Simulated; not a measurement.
# TlCrTe2 (P-3m1): Hubbard U and Hund's J by constrained RPA

How strongly is the local Coulomb interaction screened in TlCrTe2 (P-3m1)?

Method: non-magnetic LDA, then constrained RPA, plane waves, PAW.

## 1. Starting point

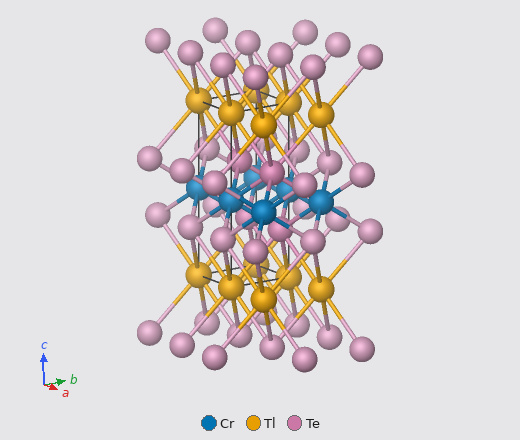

The starting structure, seen slightly off an axis (chromium blue, thallium orange, tellurium pink). 2×1×1 cells are drawn. Some periodic images of atoms are drawn too.

The cell and positions are those that the Materials Project relaxed with its own functionals (PBE, PBE+U or r2SCAN), kept fixed. At the settings of the band run the largest force is still 0.80 eV/Å. Spin-orbit coupling is left out unless a step names it. The default PAW set here is soft_2. Its files were made with PBE.

## 2. LDA bands and orbital weights

This step: DFT, LDA, plane waves, PAW.

File input.yaml:

```yaml
crystal:
  lattice:
    - [-2.90609076, 1.0e-08, 2.90609079]
    - [2.90609076, -2.90609079, -1.0e-08]
    - [4.58929001, 4.58928994, 4.58928994]
  atoms:
    - { symbol: Cr, position: [0.0, 0.0, 0.5] }
    - { symbol: Tl, position: [0.0, 0.0, 0.0] }
    - { symbol: Te, position: [0.66666667, 0.33333333, 0.68330262] }
    - { symbol: Te, position: [0.33333333, 0.66666667, 0.31669738] }
kpoints:
  mp_grid: { grid: [6, 6, 4] }
  band_path:
    path:
      - [[0.0, 0.0, 0.0], [0.5, 0.0, 0.0], [0.33333333, 0.33333333, 0.0], [0.0, 0.0, 0.0], [0.0, 0.0, 0.5], [0.5, 0.0, 0.5], [0.33333333, 0.33333333, 0.5], [0.0, 0.0, 0.5]]
      - [[0.5, 0.0, 0.5], [0.5, 0.0, 0.0]]
      - [[0.33333333, 0.33333333, 0.5], [0.33333333, 0.33333333, 0.0]]
    npoints: 10
hamiltonian:
  xc: lda
scf:
  occupations: { method: gaussian, width: 0.08 }
  n_extra_bands: 19
  max_iter: 150
output:
  eigenvalues: true
  forces: true
  stress: true
  fatbands: true
  write_density: true
  write_potential: true
  elf: true
  volumetric_format: npy
```

Started as:

```sh
dft run input.yaml --threads 4 --pin off --max-ram 9216MiB --backend cpu --events-out ev --progress --plain --runs-dir out
```

Numbers of over 12 decimals in the logs are rounded to 6 here.

The program printed:

```text
scf.n_extra_bands = 19 over 30 filled bands (N_el = 59.0): the run solves 49 bands
Engine: dft, aarch64-unknown-linux-gnu
Pseudopotentials: kind: paw
Pseudopotential: Cr, paw, valence charge 14, recommended cutoff 420 eV (normal), Cr.paw
Pseudopotential: Tl, paw, valence charge 13, recommended cutoff 420 eV (normal), Tl.paw
Pseudopotential: Te, paw, valence charge 16, recommended cutoff 420 eV (normal), Te.paw
Functional definition: SPW92
  exchange = slater_x
  correlation = pw_c
Crystal: 4 atoms, lattice volume = 116.275 Å³
Basis set: ecut = 420 eV, 2259 PW (Γ)
Bands: 49, of which v1, the nominal top of the filled ones, is band 30 counted from 1 (29 counted from 0)
Symmetry: 12 space group operations
Space group: P-3m1 (ITA 164), of the structure as read, at distance tolerance 4.9e-5 Å
k-points: 24 of 144
Non-local potential: Cr, projectors of the file, l = 0: 3, l = 1: 2, l = 2: 3, l = 3: 1
Non-local potential: Tl, projectors of the file, l = 0: 2, l = 1: 2, l = 2: 2, l = 3: 1
Non-local potential: Te, projectors of the file, l = 0: 2, l = 1: 2, l = 2: 2, l = 3: 2
PAW form: soft (Blöchl's): semilocal exchange-correlation on the pseudo side does not see the compensation charge
PAW frozen core: Cr, regenerated for the run's functional, and the local potential with it (the file was generated under x = pbe(κ = 0.804, μ = 0.219515), c = pbe(β = 0.066725))
PAW frozen core: Tl, regenerated for the run's functional, and the local potential with it (the file was generated under x = pbe(κ = 0.804, μ = 0.219515), c = pbe(β = 0.066725))
PAW frozen core: Te, regenerated for the run's functional, and the local potential with it (the file was generated under x = pbe(κ = 0.804, μ = 0.219515), c = pbe(β = 0.066725))
PAW one-centre angular grid: Cr, 590 points (default); XC on 64 Gauss nodes
PAW one-centre angular grid: Tl, 590 points (default); XC on 64 Gauss nodes
PAW one-centre angular grid: Te, 590 points (default); XC on 64 Gauss nodes
Initial density: superposition of atomic densities (neutral atoms: chi_scale 0, normalization atom), corrected by the library's trained network
Initial wavefunctions: pseudopotential atomic-orbital guess
Functional: x = slater, c = lda
SCF iter   1: F=—  HF=-28123.120287 eV  |F-HF|=—  |Δ(HF+E_count)|=         —  Δρ=8.62e-3  dr2=1.54e-1  ethr=1.77e-3  ⟨swp⟩=6.3  Hψ=5099  notcnv=0  defer=189
preconditioner: auto → LDOS  [metal: Δε(μ)=0.030 eV  Ē_g=13.429 eV  σ=0.080 eV  W_gap=0.20  n_scr=36 (ndim 8)  ℏωp=19.2 eV  f_vac=0.028  D(μ)=10.71/eV (n_scr^D=136)  β→1.0]
SCF iter   2: F=—  HF=-28123.107220 eV  |F-HF|=—  |Δ(HF+E_count)|=   1.31e-2  Δρ=3.81e-3  dr2=1.02e-2  ethr=2.61e-4  ⟨swp⟩=2.9  Hψ=1824  notcnv=0  defer=266
SCF iter   3: F=—  HF=-28123.108168 eV  |F-HF|=—  |Δ(HF+E_count)|=   9.48e-4  Δρ=6.20e-3  dr2=3.04e-2  ethr=1.73e-5  ⟨swp⟩=2.0  Hψ=1689  notcnv=0  defer=266
SCF iter   4: F=—  HF=-28123.103642 eV  |F-HF|=—  |Δ(HF+E_count)|=   4.53e-3  Δρ=1.68e-3  dr2=2.23e-3  ethr=1.73e-5  ⟨swp⟩=2.0  Hψ=1528  notcnv=0  defer=266
SCF iter   5: F=—  HF=-28123.103139 eV  |F-HF|=—  |Δ(HF+E_count)|=   5.03e-4  Δρ=3.98e-4  dr2=2.23e-4  ethr=3.78e-6  ⟨swp⟩=2.9  Hψ=1603  notcnv=0  defer=266
SCF iter   6: F=—  HF=-28123.103115 eV  |F-HF|=—  |Δ(HF+E_count)|=   2.37e-5  Δρ=1.05e-4  dr2=1.46e-5  ethr=3.79e-7  ⟨swp⟩=2.3  Hψ=1162  notcnv=0  defer=266
SCF iter   7: F=—  HF=-28123.103112 eV  |F-HF|=—  |Δ(HF+E_count)|=   3.71e-6  Δρ=3.25e-5  dr2=1.02e-6  ethr=2.47e-8  ⟨swp⟩=2.1  Hψ=1465  notcnv=0  defer=266
SCF iter   8: F=-28123.103112 eV  HF=-28123.103112 eV  |F-HF|=4.94e-9  |Δ(HF+E_count)|=   2.91e-8  Δρ=6.30e-6  dr2=1.86e-8  ethr=1.69e-10  ⟨swp⟩=17.1  Hψ=9839  notcnv=0
SCF 1 converged in 8 iterations: F = -28123.103112 eV  dr2 = 1.86e-8
  greatest PAW one-centre occupation: 1.000 electrons in one spin orbital (limit 2), on the Cr atom at site 0 (counted from 0), in its partial waves of l = 0
NSCF: frozen V_eff on 93 k-points
SCF converged after 8 iterations
Free energy (F): -28123.103112 eV
Harris-Foulkes:  -28123.103112 eV  (|F-HF|=4.94e-9)
Internal energy: -28123.068825 eV  (E = F + TS)
E sigma→0 (E₀):  -28123.085968 eV
Entropy (-TS):   -0.034287 eV (-8.572 meV/atom)
Fermi energy:    9.024102 eV
--- Per-component energies (eV) ---
  E_band       = -800.465457
  E_kinetic    = 1034.258696
  E_local      = -5874.312254  (includes V_loc(G=0)·N_el)
  E_nonlocal   = -201.930596
  E_hartree    = 3024.146290
  E_xc         = -611.713649
  E_vxc        = -525.896776  (∫ρ·V_xc dr)
  E_paw        = -20029.575661  (= ΣΔE_a)
  E_vpaw       = -1280.878846  (= ΣTr[D̂ρ^β])
  E_aug_tail   = -0.000016  (compensation charges beyond the density's cutoff)
  E_ewald      = -5465.522521
  E_core_change = 1.580886  (= ΣΔE_core)
  E_smearing   = -0.034287  (= −TS)
  E_closure    = 0.000000  (closes the sum)
  Σ components = -28123.103112   (vs F -28123.103112, Δ=0.00e0)
--- Forces (eV/Å), atoms counted from 1 ---
  atom   1  Cr     0.00000000     0.00000000     0.00000000
  atom   2  Tl     0.00000000     0.00000000    -0.00000000
  atom   3  Te    -0.46237773    -0.46237772    -0.46237772
  atom   4  Te     0.46237773     0.46237772     0.46237772
  max |Σ_I F_I| component: 1.11e-16 eV/Å
--- Stress (GPa, compression-positive) ---
       -8.155590       0.885672       0.885672
        0.885672      -8.155590       0.885672
        0.885672       0.885672      -8.155590
  P = ⅓ Tr σ = -8.1556 GPa (-81.556 kbar)
--- Band table (eV; the first three rows and the last of 24) ---
  k-point 0: bands = [... 26 lower, 8.6732, 8.6732, 8.7509, 8.7509, 9.2083, 11.0806, 11.0806, 12.5107, ... 15 higher]
  k-point 1: bands = [... 26 lower, 8.6675, 8.6675, 8.7972, 8.7972, 9.2463, 11.0391, 11.0391, 12.3643, ... 15 higher]
  k-point 2: bands = [... 26 lower, 8.6647, 8.8417, 8.8417, 9.1064, 9.7738, 10.9963, 10.9963, 11.8263, ... 15 higher]
  k-point 23: bands = [... 26 lower, 6.9180, 7.5496, 8.7416, 8.9816, 8.9816, 10.2120, 10.2120, 10.6730, ... 15 higher]
```

Elapsed: 8.1 s, on 4 threads of Arm Neoverse V1, shared host; peak memory 0.6 GiB.

This step gave:

| Quantity | Value |
| --- | --- |
| pressure | -8.156 GPa |

The electronic bands at the labelled points (eV, zero at the Fermi level):

| point | band 27 | band 28 | band 29 | band 30 | band 31 | band 32 | band 33 | band 34 |
| --- | --- | --- | --- | --- | --- | --- | --- | --- |
| Γ | -0.35 | -0.35 | -0.27 | -0.27 | 0.18 | 2.06 | 2.06 | 3.49 |
| M | -2.07 | -1.66 | -0.33 | -0.06 | 0.02 | 1.51 | 1.90 | 1.97 |
| K | -2.61 | -2.61 | -0.14 | 0.10 | 0.10 | 0.46 | 0.46 | 3.24 |
| Γ | -0.35 | -0.35 | -0.27 | -0.27 | 0.18 | 2.06 | 2.06 | 3.49 |
| A | -0.36 | -0.18 | -0.18 | 0.08 | 0.75 | 1.97 | 1.97 | 2.80 |
| L | -1.90 | -1.80 | -0.77 | -0.06 | 0.00 | 0.59 | 1.37 | 1.48 |
| H | -2.11 | -1.47 | -0.28 | -0.04 | -0.04 | 1.19 | 1.19 | 1.65 |
| A | -0.36 | -0.18 | -0.18 | 0.08 | 0.75 | 1.97 | 1.97 | 2.80 |
| jump to L | -1.90 | -1.80 | -0.77 | -0.06 | 0.00 | 0.59 | 1.37 | 1.48 |
| M | -2.07 | -1.66 | -0.33 | -0.06 | 0.02 | 1.51 | 1.90 | 1.97 |
| jump to H | -2.11 | -1.47 | -0.28 | -0.04 | -0.04 | 1.19 | 1.19 | 1.65 |
| K | -2.61 | -2.61 | -0.14 | 0.10 | 0.10 | 0.46 | 0.46 | 3.24 |

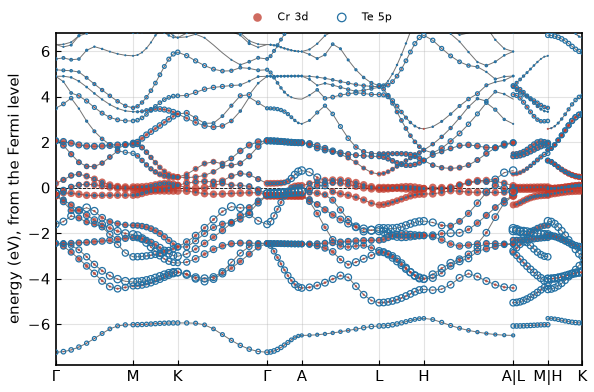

Electronic bands along the path; dots are coloured as in the legend, and their area grows with the weight.

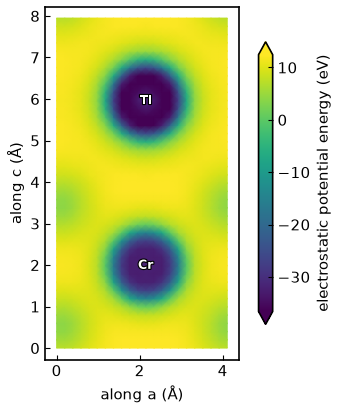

Electrostatic potential energy in the ac plane at fractional y = 0.000, with atoms of Cr and Tl within 0.2 Å of it. With pseudopotentials it is smooth inside the atoms' cores, unlike the true potential. The map starts off the cell's origin, so that atoms lie inside it.

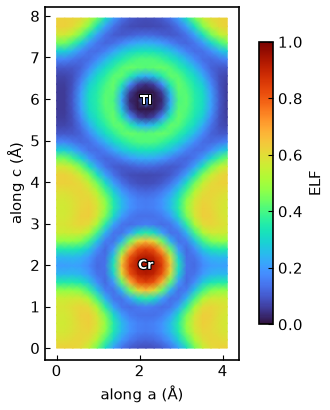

ELF in the ac plane at fractional y = 0.000, with atoms of Cr and Tl within 0.2 Å of it. It is the smooth field of the valence electrons, not physical close to the nuclei. The map starts off the cell's origin, so that atoms lie inside it.

## 3. Constrained RPA: Cr t2g + anion p, bands v8 to c1, 6×6×2 mesh, medium accuracy

Constrained RPA screens the interaction with every transition except those inside the target bands, which a later many-body model would treat itself.

This step: constrained RPA on LDA, plane waves, PAW.

input.yaml, the sections that differ from step 2:

```yaml
kpoints:
  mp_grid: { grid: [6, 6, 4] }
output:
  crpa:
    kmesh: [6, 6, 2]
    target_bands: [v8, c1]
    projections:
      - { species: Cr, l: d, shell: 3, orbitals: [dxz, dyz, dxy] }
      - { species: Te, l: p, shell: 5 }
  local_orbitals:
    kmesh: [12, 12, 4]
    orbitals:
      - { species: Cr, l: d, shell: 3, orbitals: [dxz, dyz, dxy] }
      - { species: Te, l: p, shell: 5 }
    window: { bands: [v8, c1] }
    seedname: lo
# crystal, hamiltonian, scf: as in step 2
```

The program printed:

```text
[...]
Crystal: 4 atoms, lattice volume = 116.275 Å³
Basis set: ecut = 420 eV, 2259 PW (Γ)
Bands: 49, of which v1, the nominal top of the filled ones, is band 30 counted from 1 (29 counted from 0)
Symmetry: 12 space group operations
[...]
k-points: 24 of 144
[...]
SCF iter   1: F=—  HF=-28123.120282 eV  |F-HF|=—  |Δ(HF+E_count)|=         —  Δρ=8.62e-3  dr2=1.54e-1  ethr=1.77e-3  ⟨swp⟩=6.3  Hψ=5099  notcnv=0  defer=189
[...]
SCF iter   8: F=-28123.103112 eV  HF=-28123.103112 eV  |F-HF|=5.13e-9  |Δ(HF+E_count)|=   2.93e-8  Δρ=6.28e-6  dr2=1.84e-8  ethr=1.69e-10  ⟨swp⟩=11.5  Hψ=6313  notcnv=0
SCF 1 converged in 8 iterations: F = -28123.103112 eV  dr2 = 1.84e-8
[...]
NSCF: frozen V_eff on 72 k-points
[...]
cRPA screening: q 1/72
cRPA screening: q 2/72
cRPA screening: q 3/72
cRPA screening: q 7/72 (q-point 4)
cRPA screening: q 11/72 (q-point 5)
cRPA screening: q 15/72 (q-point 6)
cRPA screening: q 19/72 (q-point 7)
cRPA screening: q 21/72 (q-point 8)
cRPA screening: q 23/72 (q-point 15)
cRPA screening: q 25/72 (q-point 16)
cRPA screening: q 27/72 (q-point 17)
cRPA screening: q 31/72 (q-point 18)
cRPA screening: q 35/72 (q-point 19)
cRPA screening: q 39/72 (q-point 20)
cRPA screening: q 43/72 (q-point 21)
cRPA screening: q 47/72 (q-point 22)
cRPA screening: q 51/72 (q-point 23)
cRPA screening: q 53/72 (q-point 24)
cRPA screening: q 55/72 (q-point 29)
cRPA screening: q 57/72 (q-point 30)
cRPA screening: q 59/72 (q-point 31)
cRPA screening: q 63/72 (q-point 32)
cRPA screening: q 67/72 (q-point 33)
cRPA screening: q 69/72 (q-point 34)
cRPA screening: q 71/72 (q-point 43)
cRPA screening: q 72/72 (q-point 44)
SCF converged after 8 iterations
Free energy (F): -28123.103112 eV
[...]
Internal energy: -28123.068825 eV  (E = F + TS)
E sigma→0 (E₀):  -28123.085968 eV
Entropy (-TS):   -0.034287 eV (-8.572 meV/atom)
Fermi energy:    9.024102 eV
[...]
--- Band table (eV; the first three rows and the last of 24) ---
  k-point 0: bands = [... 26 lower, 8.6732, 8.6732, 8.7509, 8.7509, 9.2083, 11.0806, 11.0806, 12.5107, ... 15 higher]
  k-point 1: bands = [... 26 lower, 8.6675, 8.6675, 8.7972, 8.7972, 9.2463, 11.0391, 11.0391, 12.3643, ... 15 higher]
  k-point 2: bands = [... 26 lower, 8.6647, 8.8417, 8.8417, 9.1064, 9.7738, 10.9963, 10.9963, 11.8263, ... 15 higher]
  k-point 23: bands = [... 26 lower, 6.9180, 7.5496, 8.7416, 8.9816, 8.9816, 10.2120, 10.2120, 10.6730, ... 15 higher]
--- cRPA (band scheme, projected local orbitals): target bands 23..31 (1-based), 9 Wannier function(s), 6×6×2 mesh, 62 bands' worth read of 67 solved, ecut_chi 136.0 eV, v(q+G=0) probe_charge, pair densities all_electron ---
  bands read: the sum over 62 bands ends inside a degenerate multiplet in 1 slot, whose members it reads at an even weight; the widest, k=0: bands 62 to 63 (counted from 1) at 1/2 each
  χ-basis size per q: N_G = 400..428
  window electrons = 15.0000, filled by tetrahedron_uncorrected; constrained ε̄⁻¹(q = 0, 0) head = 0.069169; min gauge Gram eig = 0.3177
  Kanamori averages over each shell's own Wannier functions (sites counted from 0, functions from 1):
  Each shell's averages of U are screened by what lies outside the whole window alone: parameters of one model of all the shells.
    Site 0, 3D, 3 of 5 d orbitals (Wannier functions 1, 2, 3; wannier90's mr 2, 3, 5):
      screened: U = 1.7748 eV, U' = 0.9649 eV, J = 0.3964 eV
      screened, to within: U = 3.4e-3 eV, U' = 3.4e-3 eV, J = 8.1e-4 eV
      bare: V = 16.4551 eV, V' = 15.2831 eV, J = 0.5773 eV
    Site 2, 5P, 3 of 3 p orbitals (Wannier functions 4, 5, 6; wannier90's mr 1, 2, 3):
      screened: U = 1.5604 eV, U' = 0.9846 eV, J = 0.1968 eV
      screened, to within: U = 2.0e-3 eV, U' = 2.0e-3 eV, J = 4.6e-4 eV
      bare: V = 8.2711 eV, V' = 6.9375 eV, J = 0.3693 eV
    Site 3, 5P, 3 of 3 p orbitals (Wannier functions 7, 8, 9; wannier90's mr 1, 2, 3):
      screened: U = 1.5604 eV, U' = 0.9846 eV, J = 0.1968 eV
      screened, to within: U = 2.0e-3 eV, U' = 2.0e-3 eV, J = 4.6e-4 eV
      bare: V = 8.2711 eV, V' = 6.9375 eV, J = 0.3693 eV
  Hermiticity witness max|P − P†| over intra, direct and exchange elements: 8.88e-15 eV (screened), 6.91e-17 eV (bare)
  Reality witness max|Im| over intra, direct and exchange elements: 2.61e-9 eV (screened), 1.15e-12 eV (bare)
```

Elapsed: 24 min, on 4 threads; peak memory 1 GiB; 1.5 h of CPU time.

Numbers from this step:

| Quantity | Value |
| --- | --- |
| U | 1.775 eV |
| U prime (inter-orbital) | 0.9649 eV |
| J | 0.3964 eV |
| bare V | 16.46 eV |
| bare J | 0.5773 eV |
| stated bound on U | 0.003389 eV |
| U over bare V | 0.1079 |
| electrons in the window | 15.00 |
| head of the constrained inverse dielectric matrix | 0.06917 |
| least eigenvalue of the projection's overlap | 0.3177 |
| target functions | 9 |
| bands in the sums | 62 |
| r.m.s. miss of the model bands | 0.002660 eV |
| width of the target bands | 5.813 eV |
| weight of the projected orbitals in the window | 0.8732 |

On the Cr t2g shell, screening brings the on-site interaction from 16.5 eV down to U = 1.77 eV.

(Continued in part 2 of 2.)

[Paths, hosts, dates, memory and timing lines, banners, echoed tables and standing remarks are left out of the program output.]

[Logs are printed without paths, hosts, clocks, repeated set-up lines and the standing remarks that a program may print on its own settings, such as how far it seeks lower states.]

[Runs of the session that timed out or met a known fault of the program may be left out.]

[Hosts, paths, dates, database ids (printed as entryN), source tags and the programs' standing remarks are cut or masked in the printed files.]
